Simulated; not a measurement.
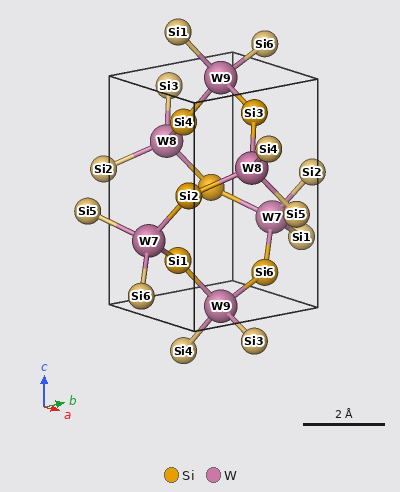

*The structure as given in the input (ball-and-stick view of the cell of the calculation, seen slightly off an axis; neighbours outside the cell are drawn fainter; atoms are numbered from 1 in the order of the input).*

Near neighbours in the crystal (not all of them lie inside the picture): Si has 2 W at 1.71 to 1.72 Å; W has 4 Si at 1.71 to 1.72 Å.

**Run report: WSi₂, single-point calculation**

System: WSi₂ (9 atoms in the cell).
Method: DFT PBE, scalar-relativistic, plane waves, PAW, no spin polarisation.

The structure was made by swapping elements on the sites of another compound; it need not be a known phase. It belongs to a series of runs on one base structure; here: quartz type (P3_121, No. 152). Figures and captions count atoms from 1; the log counts them from 0 in places.

Input file:
```yaml
crystal:
  lattice:
    - [5.2422917671, 0.0, 0.0]
    - [-2.6211458836, 4.5399578443, 0.0]
    - [0.0, 0.0, 5.7672692887]
  atoms:
    - { symbol: Si, position: [0.415, 0.272, 0.213] }
    - { symbol: Si, position: [0.728, 0.143, 0.5463333333] }
    - { symbol: Si, position: [0.857, 0.585, 0.8796666667] }
    - { symbol: Si, position: [0.272, 0.415, 0.787] }
    - { symbol: Si, position: [0.143, 0.728, 0.4536666667] }
    - { symbol: Si, position: [0.585, 0.857, 0.1203333333] }
    - { symbol: W, position: [0.465, 0.0, 0.3333333333] }
    - { symbol: W, position: [0.0, 0.465, 0.6666666667] }
    - { symbol: W, position: [0.535, 0.535, 0.0] }
basis:
  ecutwfc: 420
kpoints:
  mp_grid: { grid: [6, 6, 4] }
hamiltonian:
  xc: pbe
scf:
  occupations: { method: gaussian, width: 0.1 }
  lower_state_search: "off"
output:
  forces: true
  stress: true
  eigenvalues: true
```

Machine: 1 thread of Arm Neoverse V2, 128 GiB of memory available, shared host.

Command:
```bash
dft run input.yaml --threads 1 --pin off --max-ram 2560MiB --backend cpu --events-out ev --progress --plain --runs-dir out
```

What the program printed:
```
Engine: dft, aarch64-unknown-linux-gnu
Pseudopotentials: kind: paw
Pseudopotential: Si, paw, valence charge 4, recommended cutoff 420 eV (normal), Si.paw
Pseudopotential: W, paw, valence charge 14, recommended cutoff 420 eV (normal), W.paw
Functional definition: PBE
  parameter kappa = 0.804
  parameter beta = 0.06672455060314922
  exchange = pbe_x(kappa = kappa, mu = beta*pi^2/3)
  correlation = pbe_c(beta = beta)
Crystal: 9 atoms, lattice volume = 137.260 Å³
Basis set: ecut = 420 eV, 2629 PW (Γ), exchange–correlation on 72×72×80 points (8 copies of the dense FFT grid, shifted against one another)
Bands: 42, of which v1, the nominal top of the filled ones, is band 33 counted from 1 (32 counted from 0)
Symmetry: 6 space group operations
Space group: P3121 (ITA 152), of the structure as read, at distance tolerance 5.2e-5 Å
k-points: 24 of 144 (time reversal used)
Non-local potential: Si, projectors of the file, l = 0: 2, l = 1: 2, l = 2: 2
Non-local potential: W, projectors of the file, l = 0: 3, l = 1: 2, l = 2: 2, l = 3: 1
PAW form: soft (Blöchl's): semilocal exchange-correlation on the pseudo side does not see the compensation charge
PAW one-centre angular grid: Si, 110 points (default); XC on 64 Gauss nodes
PAW one-centre angular grid: W, 590 points (default); XC on 64 Gauss nodes
Initial density: superposition of atomic densities (neutral atoms: chi_scale 0, normalization atom), corrected by the library's trained network
Initial wavefunctions: pseudopotential atomic-orbital guess
Functional: x = pbe(κ = 0.804, μ = 0.2195149727645171), c = pbe(β = 0.06672455060314922)
SCF iter   1: F=—  HF=-34883.207903 eV  |F-HF|=—  |Δ(HF+E_count)|=         —  Δρ=3.73e-2  dr2=1.53e0  ethr=1.77e-3  ⟨swp⟩=8.1  Hψ=5151  notcnv=0
preconditioner: auto → Resta (q_TF=auto, 2.415 Å⁻¹)  ε∞=7.8  [insulator: Δε(μ)=0.257 eV  Ē_g=7.898 eV  σ=0.100 eV  W_gap=0.75  n_scr=28 (ndim 8)  ℏωp=20.5 eV  f_vac=0.003  D(μ)=0.53/eV (n_scr^D=0)  ε∞_Penn≈7.8]
SCF iter   2: F=—  HF=-34882.858495 eV  |F-HF|=—  |Δ(HF+E_count)|=   3.49e-1  Δρ=1.84e-2  dr2=2.33e-1  ethr=1.77e-3  ⟨swp⟩=2.7  Hψ=1784  notcnv=0  defer=74
SCF iter   3: F=—  HF=-34882.801566 eV  |F-HF|=—  |Δ(HF+E_count)|=   5.69e-2  Δρ=4.04e-3  dr2=1.30e-2  ethr=3.53e-4  ⟨swp⟩=2.2  Hψ=1514  notcnv=0  defer=74
SCF iter   4: F=—  HF=-34882.801797 eV  |F-HF|=—  |Δ(HF+E_count)|=   2.31e-4  Δρ=7.39e-4  dr2=4.80e-4  ethr=1.97e-5  ⟨swp⟩=3.0  Hψ=1829  notcnv=0  defer=50
automatic band count: iteration 4 solves 41 bands in place of 42: the levels show a gap, and the empty bands left out lie too high to hold charge; the band table lists the bands solved (type scf.n_extra_bands for more)
SCF iter   5: F=—  HF=-34882.802037 eV  |F-HF|=—  |Δ(HF+E_count)|=   2.39e-4  Δρ=9.92e-5  dr2=1.57e-5  ethr=7.27e-7  ⟨swp⟩=2.0  Hψ=1421  notcnv=0  defer=50
SCF iter   6: F=—  HF=-34882.802024 eV  |F-HF|=—  |Δ(HF+E_count)|=   1.25e-5  Δρ=2.76e-5  dr2=1.14e-6  ethr=2.37e-8  ⟨swp⟩=2.0  Hψ=1489  notcnv=0  defer=50
SCF iter   7: F=-34882.802025 eV  HF=-34882.802025 eV  |F-HF|=1.01e-7  |Δ(HF+E_count)|=   1.20e-6  Δρ=7.55e-6  dr2=8.40e-8  ethr=1.52e-10  ⟨swp⟩=11.5  Hψ=4978  notcnv=0
SCF 1 converged in 7 iterations: F = -34882.802025 eV  dr2 = 8.40e-8
  greatest PAW one-centre occupation: 1.000 electrons in one spin orbital (limit 2), on the W atom at site 8 (counted from 0), in its partial waves of l = 0
SCF converged after 7 iterations
Free energy (F): -34882.802025 eV
Harris-Foulkes:  -34882.802025 eV  (|F-HF|=1.01e-7)
Internal energy: -34882.799153 eV  (E = F + TS)
E sigma→0 (E₀):  -34882.800589 eV
Entropy (-TS):   -0.002872 eV (-0.319 meV/atom)
Fermi energy:    12.725091 eV
--- Per-component energies (eV) ---
  E_band       = -466.106275
  E_kinetic    = 1806.843741
  E_local      = -5063.816059  (includes V_loc(G=0)·N_el)
  E_nonlocal   = 267.673633
  E_hartree    = 2012.606839
  E_xc         = -1191.217827
  E_vxc        = -1071.688379  (∫ρ·V_xc dr)
  E_paw        = -28800.508422  (= ΣΔE_a)
  E_vpaw       = -430.328499  (= ΣTr[D̂ρ^β])
  E_aug_tail   = -0.000164  (compensation charges beyond the density's cutoff)
  E_ewald      = -3914.380896
  E_smearing   = -0.002872  (= −TS)
  E_closure    = 0.000000  (closes the sum)
  Σ components = -34882.802025   (vs F -34882.802025, Δ=0.00e0)
--- Forces (eV/Å), atoms counted from 1 ---
  atom   1  Si   -13.45142225    -0.14121226     8.18413431
  atom   2  Si     6.84800453   -11.57866726     8.18413431
  atom   3  Si     6.60341772    11.71987952     8.18413431
  atom   4  Si     6.60341772   -11.71987952    -8.18413431
  atom   5  Si   -13.45142225     0.14121226    -8.18413431
  atom   6  Si     6.84800453    11.57866726    -8.18413431
  atom   7  W     -1.07540006    -0.00000000    -0.00000000
  atom   8  W      0.53770003    -0.93132377     0.00000000
  atom   9  W      0.53770003     0.93132377     0.00000000
  max |Σ_I F_I| component: 5.33e-15 eV/Å
--- Stress (GPa, compression-positive) ---
      206.212452       0.000000       0.000000
        0.000000     206.212452       0.000000
        0.000000       0.000000     213.496133
  P = ⅓ Tr σ = 208.6403 GPa (2086.403 kbar)
--- Band table (eV; the first three rows and the last of 24) ---
  k-point 0: bands = ["-59.5281", "-59.4429", "-59.4429", "-25.1781", "-25.1781", "-25.1696", "-25.1603", "-25.1603", "-24.9807", "-24.9218", "-24.9102", "-24.9102", "1.9358", "5.9935", "5.9935", "6.1477", "6.1477", "6.4978", "7.0722", "7.0722", "7.0812", "8.6104", "8.6104", "8.8046", "9.2904", "9.2904", "10.0911", "10.0911", "10.2995", "10.4461", "10.7818", "11.0083", "11.0083", "14.2014", "14.2014", "15.0244", "15.4571", "15.6049", "15.6049", "17.2918", "17.2918"]
  k-point 1: bands = ["-59.5205", "-59.4713", "-59.4220", "-25.2142", "-25.1766", "-25.1665", "-25.1623", "-25.1082", "-24.9992", "-24.9230", "-24.9213", "-24.8984", "2.2537", "4.5420", "6.1888", "6.4457", "6.6123", "6.7920", "7.0803", "7.1750", "7.1820", "8.0287", "8.2875", "8.7213", "8.9531", "9.4049", "9.5080", "10.1927", "10.3982", "10.5728", "11.6223", "11.6303", "11.9211", "13.8613", "14.4172", "14.9405", "14.9783", "15.0318", "15.8981", "16.0478", "16.6492"]
  k-point 2: bands = ["-59.4998", "-59.4998", "-59.4143", "-25.2290", "-25.1813", "-25.1612", "-25.1612", "-25.0469", "-25.0469", "-24.9250", "-24.9250", "-24.8935", "3.1688", "3.1688", "6.4172", "6.7812", "6.7812", "6.7861", "7.0487", "7.4266", "7.4266", "7.5745", "7.5745", "8.6815", "8.6815", "8.9987", "9.5240", "10.4770", "10.5669", "10.5669", "12.6427", "12.6427", "12.6972", "13.3277", "14.2891", "14.2891", "14.5689", "15.2466", "15.2466", "15.4868", "16.8061"]
  k-point 23: bands = ["-59.4997", "-59.4571", "-59.4571", "-25.2211", "-25.2211", "-25.2051", "-25.0774", "-25.0774", "-24.9864", "-24.9409", "-24.9213", "-24.9213", "3.9952", "4.8156", "4.8156", "6.4936", "6.5842", "6.5842", "7.1010", "7.1010", "7.4618", "7.7284", "7.7284", "7.7916", "9.1192", "9.5051", "9.5051", "9.8481", "9.9027", "9.9027", "10.5911", "10.5911", "11.4137", "14.3884", "14.3884", "15.6757", "16.1173", "17.0928", "17.2602", "17.2602", "18.0868"]
```

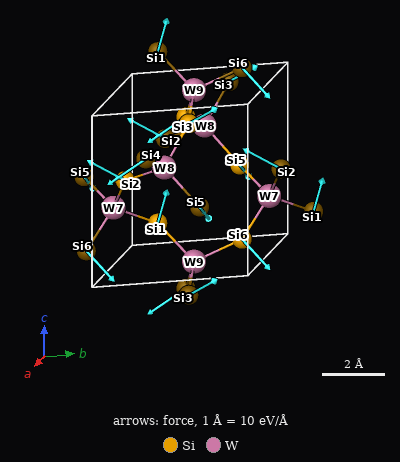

*Forces on the atoms as teal arrows (ball-and-stick view of the cell of the calculation, seen slightly off an axis; neighbours outside the cell are drawn fainter; atoms are numbered from 1 in the order of the input); the smallest are left out.*

The largest act on all 6 Si atoms (15.75 eV/Å). The geometry is not a stationary point of this energy.

Results in brief:

- outcome: converged
- space group (tolerance 0.01 Å): P3₁21 (152)
- electrons treated: 66
- free energy: −34882.8020 eV
- Fermi energy: 12.725 eV
- gap on the k-point mesh: none (metallic)
- pressure: 208.64 GPa
- largest force (length of the vector): 15.746 eV/Å
- wall time: 15 s
- peak memory: 0.38 GiB

Notes:

Spin–orbit coupling is left out, which matters for W. The cell is under a pressure of 209 GPa at this level, so it is not at its equilibrium volume.
